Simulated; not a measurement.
**ReHg: a trial structure relaxed**

Aim: relax ReHg from this start, LiPd type (P-6m2, No. 187), and see where it ends.

Program: an electronic-structure code. Level of theory: DFT PBE, scalar-relativistic, plane waves, PAW. These are calculated values, not measurements.

## 1. The structure to begin with

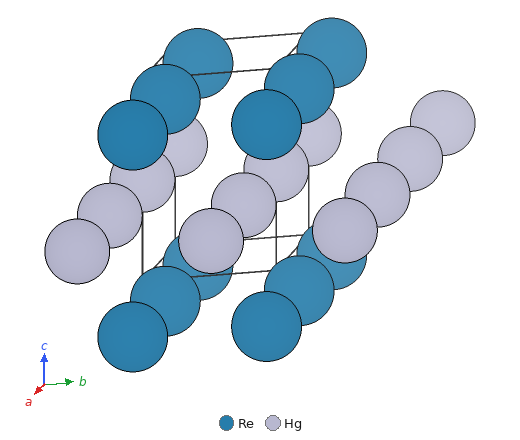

The starting structure, seen slightly off an axis (rhenium blue, mercury light grey). 3×2×1 cells are drawn. Atoms on the faces are drawn again on the opposite ones.

Coordinates:

```xyz
2
Lattice="3.1642 0.0000 0.0000 -1.5821 2.7403 0.0000 0.0000 0.0000 4.7446" Properties=species:S:1:pos:R:3 pbc="T T T"
Re    1.5821    0.9134    0.0000
Hg    0.0000    0.0000    2.3723
```

## 2. Probe: one point at the start

The input, input.yaml:

```yaml
crystal:
  lattice:
    - [3.1642038242, 0.0, 0.0]
    - [-1.5821019121, 2.7402808945, 0.0]
    - [0.0, 0.0, 4.7445921127]
  atoms:
    - { symbol: Re, position: [0.6666666667, 0.3333333333, 0.0] }
    - { symbol: Hg, position: [0.0, 0.0, 0.5] }
basis:
  ecutwfc: 420
kpoints:
  mp_grid: { grid: [6, 6, 4] }
hamiltonian:
  xc: pbe
scf:
  occupations: { method: gaussian, width: 0.1 }
  lower_state_search: "off"
output:
  forces: true
  stress: true
  eigenvalues: true
```

Started as:

```console
$ dft run input.yaml --threads 1 --pin off --max-ram 2560MiB --backend cpu --events-out ev --progress --plain --runs-dir out
```

What it wrote, cut to the lines that bear on the results:

```text
Warning: RAYON_NUM_THREADS=1 ignored (pool sized by the plan → 1); use --threads N
[...]
Pseudopotentials: kind: paw
Pseudopotential: Re, paw, valence charge 15, recommended cutoff 420 eV (normal), Re.paw
Pseudopotential: Hg, paw, valence charge 20, recommended cutoff 420 eV (normal), Hg.paw
Functional definition: PBE
[...]
Crystal: 2 atoms, lattice volume = 41.139 Å³
Basis set: ecut = 420 eV, 783 PW (Γ), exchange–correlation on 48×48×64 points (8 copies of the dense FFT grid, shifted against one another)
Bands: 22, of which v1, the nominal top of the filled ones, is band 18 counted from 1 (17 counted from 0)
Symmetry: 12 space group operations
Space group: P-6m2 (ITA 187), of the structure as read, at distance tolerance 3.5e-5 Å
k-points: 21 of 144 (time reversal used)
[...]
SCF iter   1: F=—  HF=-24679.039663 eV  |F-HF|=—  |Δ(HF+E_count)|=         —  Δρ=1.10e-2  dr2=7.76e-2  ethr=1.77e-3  ⟨swp⟩=4.9  Hψ=1772  notcnv=0
[...]
SCF iter   6: F=-24679.024390 eV  HF=-24679.024390 eV  |F-HF|=4.19e-9  |Δ(HF+E_count)|=   5.32e-8  Δρ=1.51e-5  dr2=7.69e-8  ethr=2.86e-10  ⟨swp⟩=3.9  Hψ=1917  notcnv=0
[...]
SCF converged after 6 iterations
Free energy (F): -24679.024390 eV
[...]
E sigma→0 (E₀):  -24679.020270 eV
Entropy (-TS):   -0.008239 eV (-4.120 meV/atom)
Fermi energy:    16.781842 eV
[...]
--- Forces (eV/Å), atoms counted from 1 ---
  atom   1  Re     0.00000000     0.00000000     0.00000000
  atom   2  Hg    -0.00000000    -0.00000000     0.00000000
[...]
--- Stress (GPa, compression-positive) ---
      -24.921043      -0.000000      -0.000000
       -0.000000     -24.921043      -0.000000
       -0.000000      -0.000000     -13.273981
  P = ⅓ Tr σ = -21.0387 GPa (-210.387 kbar)
--- Band table (eV; the first three rows and the last of 21) ---
  k-point 0: bands = ["-98.1272", "-63.2799", "-46.5676", "-46.5360", "-46.5360", "-25.2024", "-24.9149", "-24.9149", "7.6748", "9.0277", "9.7656", "9.7656", "10.3351", "10.3351", "13.8227", "16.0115", "16.0115", "16.3621", "17.5250", "17.5250", "20.7749", "29.2504"]
[...]
```

It took 2.5 s on 1 thread of Arm Neoverse V2, shared host; peak memory 0.29 GiB.

From the probe: pressure -21.0 GPa, largest force 0.00 eV/Å, gap on this mesh none (metal). Stress or forces are large, so a loose relaxation on a coarse mesh comes first.

## 3. A loose first relaxation

input.yaml, as its differences from that of step 2:

```diff
@@ -21 +21,6 @@
   eigenvalues: true
+relax:
+  adjacent_minimum: "off"
+  f_tol: 0.04
+  max_steps: 70
+  cell: { stress_tol: 0.4 }
```

Started as:

```console
$ dft run input.yaml --threads 1 --pin off --max-ram 2560MiB --backend cpu --events-out ev --progress --plain --runs-dir out
```

What it wrote:

```text
Warning: RAYON_NUM_THREADS=1 ignored (pool sized by the plan → 1); use --threads N
Engine: dft, aarch64-unknown-linux-gnu
Pseudopotentials: kind: paw
Pseudopotential: Re, paw, valence charge 15, recommended cutoff 420 eV (normal), Re.paw
Pseudopotential: Hg, paw, valence charge 20, recommended cutoff 420 eV (normal), Hg.paw
Functional definition: PBE
  parameter kappa = 0.804
  parameter beta = 0.06672455060314922
  exchange = pbe_x(kappa = kappa, mu = beta*pi^2/3)
  correlation = pbe_c(beta = beta)
Crystal: 2 atoms, lattice volume = 41.139 Å³
Basis set: ecut = 420 eV, 783 PW (Γ), exchange–correlation on 48×48×64 points (8 copies of the dense FFT grid, shifted against one another)
Bands: 22, of which v1, the nominal top of the filled ones, is band 18 counted from 1 (17 counted from 0)
Symmetry: 12 space group operations
Space group: P-6m2 (ITA 187), of the structure as read, at distance tolerance 3.5e-5 Å
k-points: 21 of 144 (time reversal used)
Non-local potential: Re, projectors of the file, l = 0: 3, l = 1: 2, l = 2: 2, l = 3: 1
Non-local potential: Hg, projectors of the file, l = 0: 3, l = 1: 2, l = 2: 2, l = 3: 1
PAW form: soft (Blöchl's): semilocal exchange-correlation on the pseudo side does not see the compensation charge
PAW one-centre angular grid: Re, 590 points (default); XC on 64 Gauss nodes
PAW one-centre angular grid: Hg, 590 points (default); XC on 64 Gauss nodes
Initial density: superposition of atomic densities (neutral atoms: chi_scale 0, normalization atom), corrected by the library's trained network
Initial wavefunctions: pseudopotential atomic-orbital guess
Functional: x = pbe(κ = 0.804, μ = 0.2195149727645171), c = pbe(β = 0.06672455060314922)
SCF iter   1: F=—  HF=-24679.039663 eV  |F-HF|=—  |Δ(HF+E_count)|=         —  Δρ=1.10e-2  dr2=7.76e-2  ethr=1.77e-3  ⟨swp⟩=4.9  Hψ=1768  notcnv=0
preconditioner: auto → Resta (q_TF=auto, 2.656 Å⁻¹)  ε∞=9.7  [insulator: Δε(μ)=0.102 eV  Ē_g=8.531 eV  σ=0.100 eV  W_gap=0.53  n_scr=22 (ndim 8)  ℏωp=25.2 eV  f_vac=0.000  D(μ)=1.36/eV (n_scr^D=8)  ε∞_Penn≈9.7]
SCF iter   2: F=—  HF=-24679.025020 eV  |F-HF|=—  |Δ(HF+E_count)|=   1.46e-2  Δρ=3.79e-3  dr2=6.13e-3  ethr=2.22e-4  ⟨swp⟩=1.5  Hψ=645  notcnv=0
preconditioner: auto → Kerker (q_TF=auto, 2.656 Å⁻¹)  [metal: Δε(μ)=0.072 eV  Ē_g=8.449 eV  σ=0.100 eV  W_gap=0.39  n_scr=22 (ndim 8)  ℏωp=25.2 eV  f_vac=0.000  D(μ)=1.55/eV (n_scr^D=8)]
SCF iter   3: F=—  HF=-24679.024323 eV  |F-HF|=—  |Δ(HF+E_count)|=   6.97e-4  Δρ=1.38e-3  dr2=6.21e-4  ethr=1.75e-5  ⟨swp⟩=2.0  Hψ=504  notcnv=0
SCF iter   4: F=—  HF=-24679.024387 eV  |F-HF|=—  |Δ(HF+E_count)|=   6.44e-5  Δρ=2.79e-4  dr2=6.74e-5  ethr=1.77e-6  ⟨swp⟩=2.8  Hψ=752  notcnv=0
SCF iter   5: F=—  HF=-24679.024389 eV  |F-HF|=—  |Δ(HF+E_count)|=   2.23e-6  Δρ=7.47e-5  dr2=2.52e-6  ethr=1.93e-7  ⟨swp⟩=1.7  Hψ=501  notcnv=0
SCF iter   6: F=-24679.024390 eV  HF=-24679.024390 eV  |F-HF|=4.06e-9  |Δ(HF+E_count)|=   5.20e-8  Δρ=1.51e-5  dr2=7.70e-8  ethr=2.86e-10  ⟨swp⟩=3.9  Hψ=1919  notcnv=0
SCF 1 converged in 6 iterations: F = -24679.024390 eV  dr2 = 7.70e-8
relax step   1: F+E_penalty+E_count = -24679.02438953 eV  Δ(F+E_penalty+E_count) = +0.000e0 eV  max|allowed force component| = 1.434e-16 eV/Å  Δτ_max = 0.0000 Å  P = -21.039 GPa  Ω = 41.139 Å³  (6 SCF iters, dr2 threshold 1.00e-7 eV, accepted)
Crystal: 2 atoms, lattice volume = 36.357 Å³
Basis set: ecut = 420 eV, 699 PW (Γ), exchange–correlation on 48×48×64 points (8 copies of the dense FFT grid, shifted against one another)
Initial density: handed on by an earlier stage of this run
Initial wavefunctions: those handed on with the density
iter 1 solved again at ethr=5.41e-4 eV; its pass at ethr=3.10e-3 eV (dr2=1.89e-1 eV) is discarded
SCF iter   1: F=—  HF=-24679.586523 eV  |F-HF|=—  |Δ(HF+E_count)|=         —  Δρ=1.27e-2  dr2=1.91e-1  ethr=5.41e-4  ⟨swp⟩=1.0  Hψ=2349  notcnv=0
preconditioner: auto → Kerker (q_TF=auto, 2.711 Å⁻¹)  [metal: Δε(μ)=0.095 eV  Ē_g=9.178 eV  σ=0.100 eV  W_gap=0.50  n_scr=10 (ndim 8)  ℏωp=26.8 eV  f_vac=0.000  D(μ)=1.00/eV (n_scr^D=2)]
SCF iter   2: F=—  HF=-24679.555842 eV  |F-HF|=—  |Δ(HF+E_count)|=   3.07e-2  Δρ=6.81e-3  dr2=6.33e-2  ethr=5.41e-4  ⟨swp⟩=1.4  Hψ=471  notcnv=0
preconditioner: auto → none  [insulator: Δε(μ)=0.123 eV  Ē_g=9.268 eV  σ=0.100 eV  W_gap=0.61  n_scr=10 (ndim 8)  ℏωp=26.8 eV  f_vac=0.000  D(μ)=0.92/eV (n_scr^D=2)  ε∞_Penn≈9.4]
SCF iter   3: F=—  HF=-24679.539533 eV  |F-HF|=—  |Δ(HF+E_count)|=   1.63e-2  Δρ=2.65e-3  dr2=3.16e-3  ethr=1.81e-4  ⟨swp⟩=2.0  Hψ=739  notcnv=0  defer=1
SCF iter   4: F=—  HF=-24679.538465 eV  |F-HF|=—  |Δ(HF+E_count)|=   1.07e-3  Δρ=6.37e-4  dr2=9.69e-5  ethr=9.04e-6  ⟨swp⟩=2.0  Hψ=669  notcnv=0  defer=1
SCF iter   5: F=—  HF=-24679.538494 eV  |F-HF|=—  |Δ(HF+E_count)|=   2.85e-5  Δρ=1.07e-4  dr2=2.38e-6  ethr=2.77e-7  ⟨swp⟩=2.7  Hψ=767  notcnv=0  defer=1
SCF iter   6: F=-24679.538495 eV  HF=-24679.538495 eV  |F-HF|=1.26e-8  |Δ(HF+E_count)|=   9.39e-7  Δρ=1.39e-5  dr2=3.30e-8  ethr=5.71e-10  ⟨swp⟩=6.0  Hψ=1911  notcnv=0
SCF 2 converged in 6 iterations: F = -24679.538495 eV  dr2 = 3.30e-8
relax step   2: F+E_penalty+E_count = -24679.53849479 eV  Δ(F+E_penalty+E_count) = -5.141e-1 eV  max|allowed force component| = 2.868e-16 eV/Å  Δτ_max = 0.0000 Å  P = -7.577 GPa  Ω = 36.357 Å³  energy of the carried Pulay correction = +2.349e-3 eV  (6 SCF iters, dr2 threshold 2.00e-7 eV, accepted)
Crystal: 2 atoms, lattice volume = 33.525 Å³
Basis set: ecut = 420 eV, 651 PW (Γ), exchange–correlation on 48×48×64 points (8 copies of the dense FFT grid, shifted against one another)
iter 1 solved again at ethr=4.03e-4 eV; its pass at ethr=3.10e-3 eV (dr2=1.41e-1 eV) is discarded
SCF iter   1: F=—  HF=-24679.661334 eV  |F-HF|=—  |Δ(HF+E_count)|=         —  Δρ=1.13e-2  dr2=1.42e-1  ethr=4.03e-4  ⟨swp⟩=1.0  Hψ=2589  notcnv=0
preconditioner: auto → Kerker (q_TF=auto, 2.748 Å⁻¹)  [metal: Δε(μ)=0.054 eV  Ē_g=9.952 eV  σ=0.100 eV  W_gap=0.29  n_scr=10 (ndim 8)  ℏωp=28.0 eV  f_vac=0.000  D(μ)=1.50/eV (n_scr^D=10)]
SCF iter   2: F=—  HF=-24679.640388 eV  |F-HF|=—  |Δ(HF+E_count)|=   2.09e-2  Δρ=7.12e-3  dr2=5.91e-2  ethr=4.03e-4  ⟨swp⟩=1.0  Hψ=462  notcnv=0
SCF iter   3: F=—  HF=-24679.624524 eV  |F-HF|=—  |Δ(HF+E_count)|=   1.59e-2  Δρ=1.98e-3  dr2=1.69e-3  ethr=1.69e-4  ⟨swp⟩=1.6  Hψ=630  notcnv=0
SCF iter   4: F=—  HF=-24679.623977 eV  |F-HF|=—  |Δ(HF+E_count)|=   5.47e-4  Δρ=5.38e-4  dr2=1.88e-4  ethr=4.83e-6  ⟨swp⟩=1.6  Hψ=578  notcnv=0
SCF iter   5: F=—  HF=-24679.623950 eV  |F-HF|=—  |Δ(HF+E_count)|=   2.66e-5  Δρ=1.50e-4  dr2=7.71e-6  ethr=5.38e-7  ⟨swp⟩=2.2  Hψ=637  notcnv=0
SCF iter   6: F=—  HF=-24679.623950 eV  |F-HF|=—  |Δ(HF+E_count)|=   7.32e-7  Δρ=3.41e-5  dr2=4.76e-7  ethr=2.20e-8  ⟨swp⟩=2.4  Hψ=712  notcnv=0
SCF iter   7: F=-24679.623950 eV  HF=-24679.623950 eV  |F-HF|=3.23e-8  |Δ(HF+E_count)|=   6.97e-8  Δρ=1.39e-5  dr2=4.88e-8  ethr=5.71e-10  ⟨swp⟩=5.5  Hψ=1750  notcnv=0
SCF 3 converged in 7 iterations: F = -24679.623950 eV  dr2 = 4.88e-8
relax step   3: F+E_penalty+E_count = -24679.62394962 eV  Δ(F+E_penalty+E_count) = -8.545e-2 eV  max|allowed force component| = 2.128e-16 eV/Å  Δτ_max = 0.0000 Å  P = +8.743 GPa  Ω = 33.525 Å³  energy of the carried Pulay correction = +3.837e-3 eV  (7 SCF iters, dr2 threshold 2.00e-7 eV, accepted)
Crystal: 2 atoms, lattice volume = 34.892 Å³
iter 1 solved again at ethr=1.26e-4 eV; its pass at ethr=3.10e-3 eV (dr2=4.41e-2 eV) is discarded
SCF iter   1: F=—  HF=-24679.665921 eV  |F-HF|=—  |Δ(HF+E_count)|=         —  Δρ=5.99e-3  dr2=4.46e-2  ethr=1.26e-4  ⟨swp⟩=1.0  Hψ=2383  notcnv=0
preconditioner: auto → Kerker (q_TF=auto, 2.730 Å⁻¹)  [metal: Δε(μ)=0.044 eV  Ē_g=9.788 eV  σ=0.100 eV  W_gap=0.24  n_scr=10 (ndim 8)  ℏωp=27.4 eV  f_vac=0.000  D(μ)=2.80/eV (n_scr^D=34)]
SCF iter   2: F=—  HF=-24679.659437 eV  |F-HF|=—  |Δ(HF+E_count)|=   6.48e-3  Δρ=2.82e-3  dr2=1.23e-2  ethr=1.26e-4  ⟨swp⟩=1.0  Hψ=462  notcnv=0
SCF iter   3: F=—  HF=-24679.656812 eV  |F-HF|=—  |Δ(HF+E_count)|=   2.63e-3  Δρ=1.04e-3  dr2=9.91e-4  ethr=3.53e-5  ⟨swp⟩=1.5  Hψ=474  notcnv=0
SCF iter   4: F=—  HF=-24679.656522 eV  |F-HF|=—  |Δ(HF+E_count)|=   2.90e-4  Δρ=2.09e-4  dr2=1.84e-5  ethr=2.83e-6  ⟨swp⟩=1.8  Hψ=589  notcnv=0
SCF iter   5: F=—  HF=-24679.656518 eV  |F-HF|=—  |Δ(HF+E_count)|=   3.64e-6  Δρ=6.61e-5  dr2=1.52e-6  ethr=5.26e-8  ⟨swp⟩=2.1  Hψ=666  notcnv=0
SCF iter   6: F=-24679.656518 eV  HF=-24679.656518 eV  |F-HF|=6.42e-9  |Δ(HF+E_count)|=   1.33e-7  Δρ=1.39e-5  dr2=5.97e-8  ethr=5.71e-10  ⟨swp⟩=5.1  Hψ=1842  notcnv=0
SCF 4 converged in 6 iterations: F = -24679.656518 eV  dr2 = 5.97e-8
relax step   4: F+E_penalty+E_count = -24679.65651800 eV  Δ(F+E_penalty+E_count) = -3.257e-2 eV  max|allowed force component| = 8.789e-17 eV/Å  Δτ_max = 0.0000 Å  P = -0.210 GPa  Ω = 34.892 Å³  energy of the carried Pulay correction = +3.080e-3 eV  (6 SCF iters, dr2 threshold 2.00e-7 eV, accepted)
Crystal: 2 atoms, lattice volume = 34.902 Å³
Basis set: ecut = 420 eV, 701 PW (Γ), exchange–correlation on 48×48×64 points (8 copies of the dense FFT grid, shifted against one another)
iter 1 solved again at ethr=1.48e-6 eV; its pass at ethr=3.10e-3 eV (dr2=5.18e-4 eV) is discarded
SCF iter   1: F=—  HF=-24679.659352 eV  |F-HF|=—  |Δ(HF+E_count)|=         —  Δρ=1.16e-3  dr2=4.71e-4  ethr=1.48e-6  ⟨swp⟩=2.3  Hψ=2598  notcnv=0
preconditioner: auto → Kerker (q_TF=auto, 2.730 Å⁻¹)  [metal: Δε(μ)=0.030 eV  Ē_g=9.726 eV  σ=0.100 eV  W_gap=0.17  n_scr=10 (ndim 8)  ℏωp=27.4 eV  f_vac=0.000  D(μ)=2.45/eV (n_scr^D=22)]
SCF iter   2: F=—  HF=-24679.659256 eV  |F-HF|=—  |Δ(HF+E_count)|=   9.53e-5  Δρ=5.79e-4  dr2=1.05e-4  ethr=1.35e-6  ⟨swp⟩=1.2  Hψ=492  notcnv=0
SCF iter   3: F=—  HF=-24679.659238 eV  |F-HF|=—  |Δ(HF+E_count)|=   1.80e-5  Δρ=1.58e-4  dr2=8.38e-6  ethr=2.99e-7  ⟨swp⟩=2.5  Hψ=632  notcnv=0
SCF iter   4: F=—  HF=-24679.659237 eV  |F-HF|=—  |Δ(HF+E_count)|=   1.33e-6  Δρ=2.63e-5  dr2=2.48e-7  ethr=2.39e-8  ⟨swp⟩=1.9  Hψ=552  notcnv=0
SCF iter   5: F=-24679.659237 eV  HF=-24679.659237 eV  |F-HF|=3.90e-9  |Δ(HF+E_count)|=   2.40e-8  Δρ=6.77e-6  dr2=1.24e-8  ethr=5.71e-10  ⟨swp⟩=4.2  Hψ=1494  notcnv=0
SCF 5 converged in 5 iterations: F = -24679.659237 eV  dr2 = 1.24e-8
relax step   5: F+E_penalty+E_count = -24679.65923691 eV  Δ(F+E_penalty+E_count) = -2.719e-3 eV  max|allowed force component| = 1.064e-16 eV/Å  Δτ_max = 0.0000 Å  P = -0.016 GPa  Ω = 34.902 Å³  energy of the carried Pulay correction = +3.064e-3 eV  (5 SCF iters, dr2 threshold 2.00e-7 eV, accepted)
Basis set: ecut = 420 eV, 701 PW (Γ), exchange–correlation on 40×40×72 points (8 copies of the dense FFT grid, shifted against one another)
Initial wavefunctions: pseudopotential atomic-orbital guess (no wavefunctions were taken with the density)
iter 1 solved again at ethr=3.53e-8 eV; its pass at ethr=3.10e-3 eV (dr2=1.23e-5 eV) is discarded
SCF iter   1: F=—  HF=-24679.656592 eV  |F-HF|=—  |Δ(HF+E_count)|=         —  Δρ=5.31e-4  dr2=1.29e-5  ethr=3.53e-8  ⟨swp⟩=3.0  Hψ=2981  notcnv=0
preconditioner: auto → Kerker (q_TF=auto, 2.730 Å⁻¹)  [metal: Δε(μ)=0.030 eV  Ē_g=9.718 eV  σ=0.100 eV  W_gap=0.17  n_scr=10 (ndim 8)  ℏωp=27.4 eV  f_vac=0.000  D(μ)=2.50/eV (n_scr^D=22)]
SCF iter   2: F=—  HF=-24679.656612 eV  |F-HF|=—  |Δ(HF+E_count)|=   1.99e-5  Δρ=2.77e-4  dr2=3.39e-6  ethr=3.53e-8  ⟨swp⟩=2.0  Hψ=758  notcnv=0
SCF iter   3: F=—  HF=-24679.656617 eV  |F-HF|=—  |Δ(HF+E_count)|=   5.68e-6  Δρ=2.39e-5  dr2=3.99e-8  ethr=9.69e-9  ⟨swp⟩=2.0  Hψ=792  notcnv=0
SCF iter   4: F=—  HF=-24679.656617 eV  |F-HF|=—  |Δ(HF+E_count)|=   4.09e-8  Δρ=3.55e-6  dr2=2.21e-9  ethr=1.14e-10  ⟨swp⟩=2.1  Hψ=669  notcnv=0
SCF iter   5: F=-24679.656617 eV  HF=-24679.656617 eV  |F-HF|=7.64e-11  |Δ(HF+E_count)|=  1.27e-10  Δρ=4.74e-7  dr2=1.27e-10  ethr=3.66e-12  ⟨swp⟩=4.0  Hψ=1447  notcnv=0
SCF 6 converged in 5 iterations: F = -24679.656617 eV  dr2 = 1.27e-10
relax step   6: F+E_penalty+E_count = -24679.65661740 eV  Δ(F+E_penalty+E_count) = +2.620e-3 eV  max|allowed force component| = 1.156e-16 eV/Å  Δτ_max = 0.0000 Å  P = -0.038 GPa  Ω = 34.902 Å³  stress off target by 3.24e-1 GPa  SCF on the basis re-selected at this cell (its energy is not comparable with the rows above)  (5 SCF iters)
basis re-selected at this cell: Δ(F+E_penalty+E_count) = +2.620e-3 eV, ΔP = -0.021 GPa vs the last step (what re-selecting the basis moved, of the pressure what is left beyond the Pulay correction that the steps carried, after the strain that the cell walked since its last selection, with what the two solves' SCF thresholds leave and, on support functions, any second-order correction that the steps lacked; it is no measure of the basis error at this ecutwfc). The dense FFT grid was sized anew with the basis: this SCF ran on 20×20×36 points, the steps before it on 24×24×32, so part of this shift can come from that change (see relax.cell in the input reference). This SCF's stress stands 3.24e-1 GPa from its target on what of the cell is left free (relax.cell.stress_tol is 4.00e-1 GPa) and its largest allowed force component is 1.16e-16 eV/Å (relax.f_tol is 4.00e-2 eV/Å): within both
SCF converged after 5 iterations
Free energy (F): -24679.656617 eV
Harris-Foulkes:  -24679.656617 eV  (|F-HF|=7.64e-11)
Internal energy: -24679.644141 eV  (E = F + TS)
E sigma→0 (E₀):  -24679.650379 eV
Entropy (-TS):   -0.012477 eV (-6.238 meV/atom)
Fermi energy:    20.866586 eV
--- Per-component energies (eV) ---
  E_band       = -401.129224
  E_kinetic    = 1140.656198
  E_local      = -3023.160491  (includes V_loc(G=0)·N_el)
  E_nonlocal   = 121.045930
  E_hartree    = 1253.735184
  E_xc         = -623.392892
  E_vxc        = -565.365399  (∫ρ·V_xc dr)
  E_paw        = -18602.032556  (= ΣΔE_a)
  E_vpaw       = -581.776622  (= ΣTr[D̂ρ^β])
  E_aug_tail   = 0.000829  (compensation charges beyond the density's cutoff)
  E_ewald      = -4946.496342
  E_smearing   = -0.012477  (= −TS)
  E_closure    = 0.000000  (closes the sum)
  Σ components = -24679.656617   (vs F -24679.656617, Δ=0.00e0)
--- Forces (eV/Å), atoms counted from 1 ---
  atom   1  Re     0.00000000     0.00000000    -0.00000000
  atom   2  Hg     0.00000000    -0.00000000     0.00000000
  max |Σ_I F_I| component: 1.39e-16 eV/Å
--- Stress (GPa, compression-positive) ---
       -0.218573      -0.000000      -0.000000
       -0.000000      -0.218573      -0.000000
       -0.000000      -0.000000       0.324156
  P = ⅓ Tr σ = -0.0377 GPa (-0.377 kbar)
--- Band table (eV; the first three rows and the last of 21) ---
  k-point 0: bands = ["-94.7178", "-59.1737", "-43.1502", "-43.1201", "-43.1201", "-21.2560", "-20.6281", "-20.6281", "10.0002", "11.8579", "12.8826", "12.8826", "14.0335", "14.0335", "16.5495", "19.0353", "19.8859", "19.8859", "22.1042", "22.1042", "24.5488", "33.9445"]
  k-point 1: bands = ["-94.7178", "-59.1737", "-43.1500", "-43.1200", "-43.1200", "-21.2584", "-20.6281", "-20.6281", "10.3460", "12.1207", "12.8690", "12.8690", "14.0311", "14.0311", "15.4747", "18.2288", "19.9573", "19.9573", "22.0968", "22.0968", "27.0599", "33.2221"]
  k-point 2: bands = ["-94.7178", "-59.1738", "-43.1498", "-43.1200", "-43.1200", "-21.2608", "-20.6281", "-20.6281", "10.7046", "12.8561", "12.8561", "13.2879", "13.4067", "14.0274", "14.0274", "17.9084", "20.0382", "20.0382", "22.0777", "22.0777", "30.3844", "32.6472"]
  k-point 20: bands = ["-94.7123", "-59.1300", "-43.2009", "-43.2004", "-43.1356", "-21.1709", "-21.0178", "-21.0158", "12.4756", "12.7997", "12.9839", "13.0237", "13.2270", "18.0227", "18.3595", "18.6435", "19.3906", "21.2403", "23.2693", "24.7981", "26.0924", "26.9472"]
--- Relaxed structure (5 steps of the walk, 5 accepted, 1 SCFs on fresh bases) ---
  F+E_penalty+E_count = -24679.65661740 eV   max|allowed force component| = 1.156e-16 eV/Å   (the final SCF, on the basis selected at the relaxed cell)
  cell:  # Å, volume = 34.9017 Å³
    - [2.889870400291529, -3.0457128364162436e-17, 1.1768674164804015e-33]
    - [-1.4449352001457645, 2.5027011802971684, 4.307633713179879e-34]
    - [1.7646637739424106e-33, 1.7646637739424106e-33, 4.825682303532047]
  atoms:
    - { symbol: Re, position: [0.6666666666666666, 0.3333333333333333, 4.276423536147513e-50] }
    - { symbol: Hg, position: [-3.700743415524894e-17, -5.856850746729317e-33, 0.5] }
```

It took 13 s on 1 thread of Arm Neoverse V2, shared host; peak memory 0.31 GiB.

Relaxation path:

```
step  energy from step 1 (eV/cell)  largest force component (eV/Å)  pressure (GPa)  volume (Å³)
   1                        0.0000                          0.0000          -21.04        41.14
   2                       -0.5141                          0.0000           -7.58        36.36
   3                       -0.5996                          0.0000            8.74        33.52
   4                       -0.6321                          0.0000           -0.21        34.89
   5                       -0.6348                          0.0000           -0.02        34.90
   6                       -0.6322                          0.0000           -0.04        34.90
```

Step 1 is the start. Step 6 repeats the geometry before it on a plane-wave basis chosen anew for that cell, so its energy need not be comparable with the rows above.

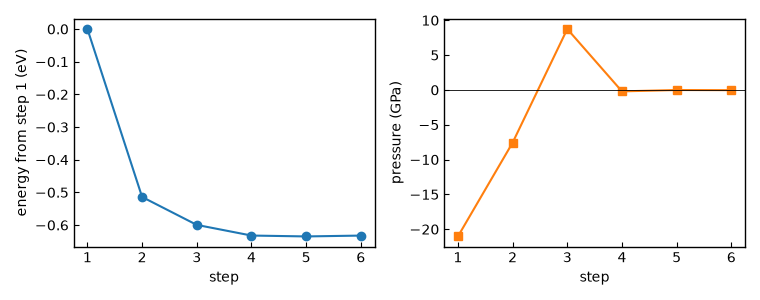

Energy and pressure along the relaxation.

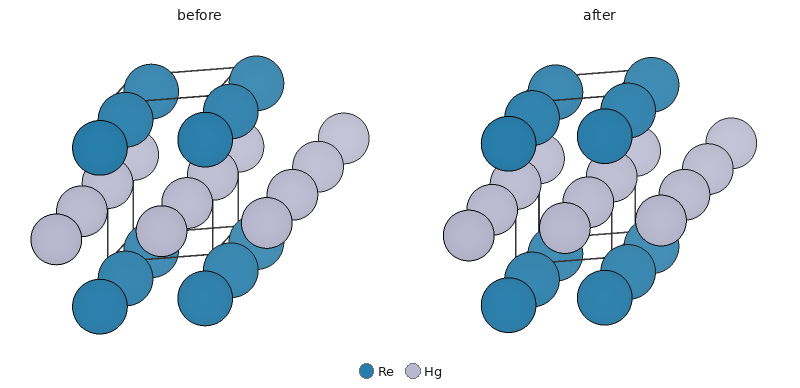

Before and after, at one scale.

|  | before | after | change |
| --- | --- | --- | --- |
| a (Å) | 3.164 | 2.890 | -8.7 % |
| b (Å) | 3.164 | 2.890 | -8.7 % |
| c (Å) | 4.745 | 4.826 | +1.7 % |
| volume (Å³/atom) | 20.57 | 17.45 | -15.2 % |
| shortest distance (Å) | 2.994 | 2.890 | -3.5 % |
| space group (0.01 Å) | P-6m2 | P-6m2 | same |

Forces and stress were held to the start's 12 operations: a distortion of lower symmetry was not tested.

(Part 1 of 2 ends here.)
